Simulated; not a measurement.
# Electron bands of ScCl₃ monolayer in an electric field

ScCl₃ monolayer, a = 6.370 Å in the plane. Calculated with the PBE functional (a plane-wave cutoff of 420 eV and 12 × 12 × 1 k-points). The field stands at right angles to the layer. Each panel has its zero at its own valence-band top.

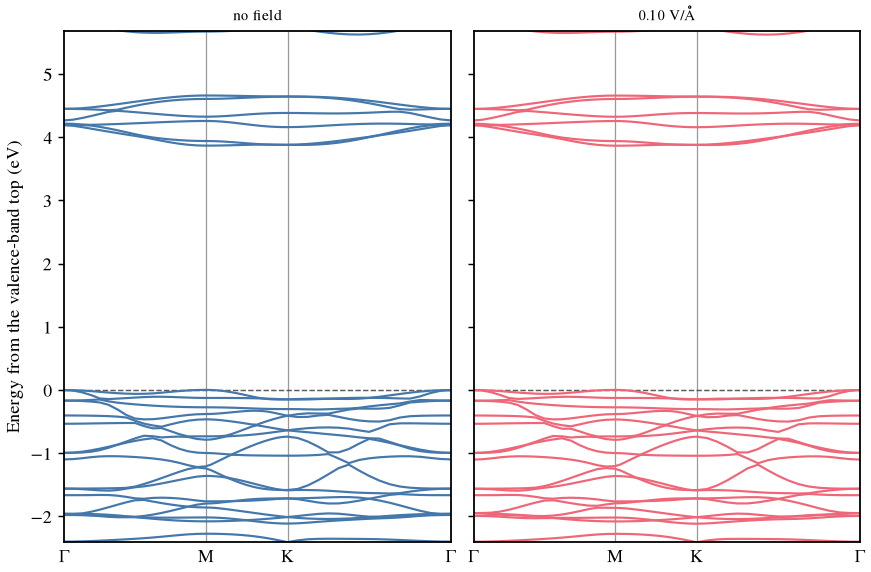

| field | gap on the path (eV) | smallest vertical gap (eV) | valence top | conduction bottom |
| --- | --- | --- | --- | --- |
| no field | 3.87 | 3.87 | M | M |
| 0.10 V/Å | 3.86 | 3.86 | M | M |

The gap on this path changes by less than 0.01 eV. Gaps from PBE tend to fall short of measured ones, often by a third or more.

Run times and hardware (PBE-D3(BJ), ScCl3, 8 atoms, k-mesh 12×12×1, cutoff 420 eV), all on 2 threads of Arm Neoverse V2, shared host:

| run | wall time |
| --- | --- |
| SCF, bands and DOS | 47 s |
| SCF and bands | 48 s |
